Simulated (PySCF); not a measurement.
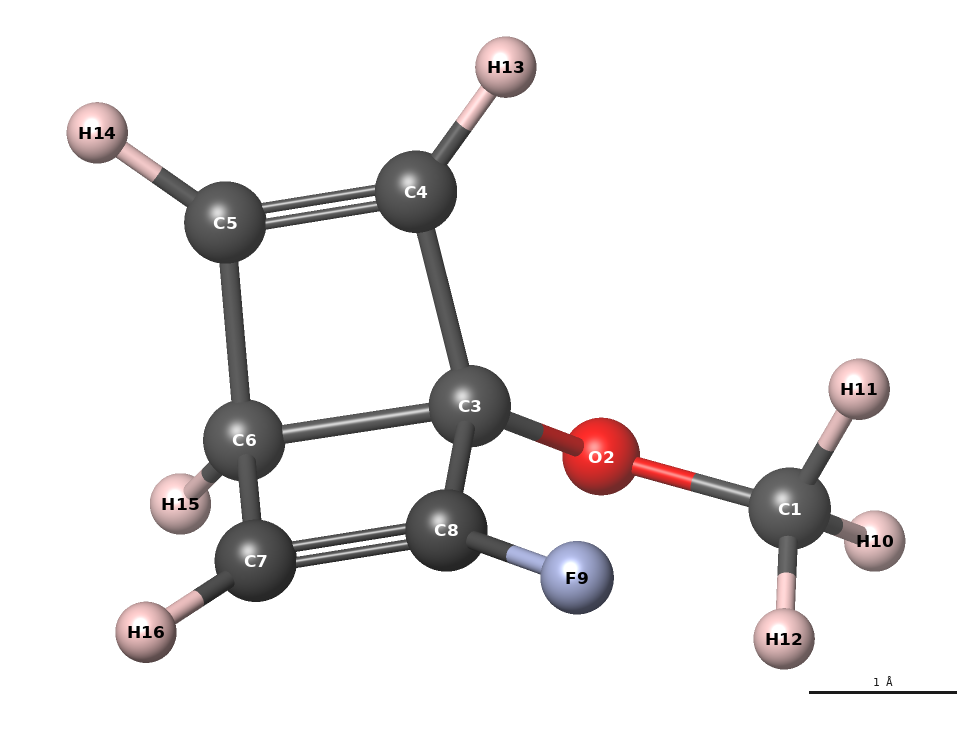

The view is orthographic, and the bar gives the scale. Geometry: an image of a reaction path computed with GFN2-xTB, not a minimum.

Write Cartesian coordinates in Å in the frame of the picture: x to the right, y up, z towards the viewer, origin at the mean of the atomic positions.

```xyz
16
C7H7FO
C    2.21  -0.57  -0.74
O    0.92  -0.22  -1.20
C    0.02   0.13  -0.20
C   -0.35   1.60   0.04
C   -1.65   1.38  -0.10
C   -1.52  -0.10  -0.35
C   -1.44  -0.93   0.91
C   -0.14  -0.72   1.05
F    0.75  -1.04   1.99
H    2.79  -0.79  -1.63
H    2.68   0.24  -0.18
H    2.17  -1.46  -0.10
H    0.27   2.45   0.26
H   -2.53   2.00  -0.01
H   -1.96  -0.54  -1.24
H   -2.20  -1.42   1.50
```

Cost: the PBE0/pcSseg-1 NMR shielding run behind this (16 atoms in its input) took 60 s of wall time on one thread of Intel Xeon at 2.5 GHz, with a peak memory of 1 GiB. The host was shared with other jobs.
